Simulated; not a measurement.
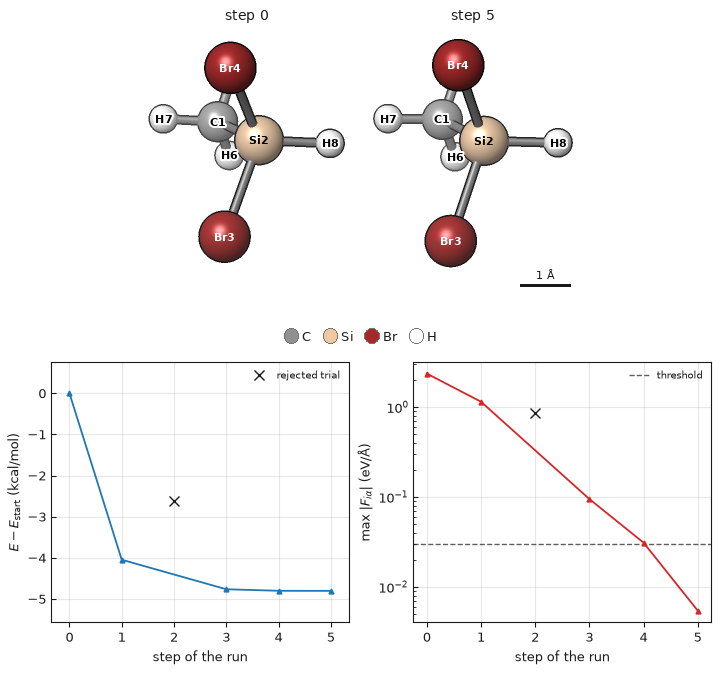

First and last geometry of a relaxation of CH$_{4}$Br$_{2}$Si (coarse preliminary run), with the history of the run. A ball-and-stick model, seen from a free direction.

The start comes from a force field.

These are results of an electronic-structure code, RKS PBE-D4/def2-SVP, not measurements. Settings: force threshold 0.03 eV/Å; at most 200 steps.

**What do the curves and the structures tell?**

It converged. After 4 accepted moves (5 points after the start) the energy has fallen by 4.80 kcal/mol. Largest force component: 2.4 eV/Å at the start, 0.0054 eV/Å at the end. The line search rejected the trial step at point 2 of the run, counted from 0. The atom that moves furthest after the best rigid fit is a Br atom (0.088 Å). By element the largest moves are Br 0.088 Å, C 0.086 Å, H 0.079 Å, Si 0.023 Å. Some distances before and after: C–Si 1.797 → 1.872 Å, Br–Si 2.182 → 2.242 Å, H–Si 1.448 → 1.498 Å, C–H 1.156 → 1.109 Å. Bond angles that change, for instance: H–C–H 103.5° → 109.0°, Si–C–H 115.1° → 109.9°, Br–Si–H 112.0° → 107.3°.

Run time: the run behind this (8 atoms in its input) needed 15 s of wall time on 4 threads (processor not recorded). The program was a development build.
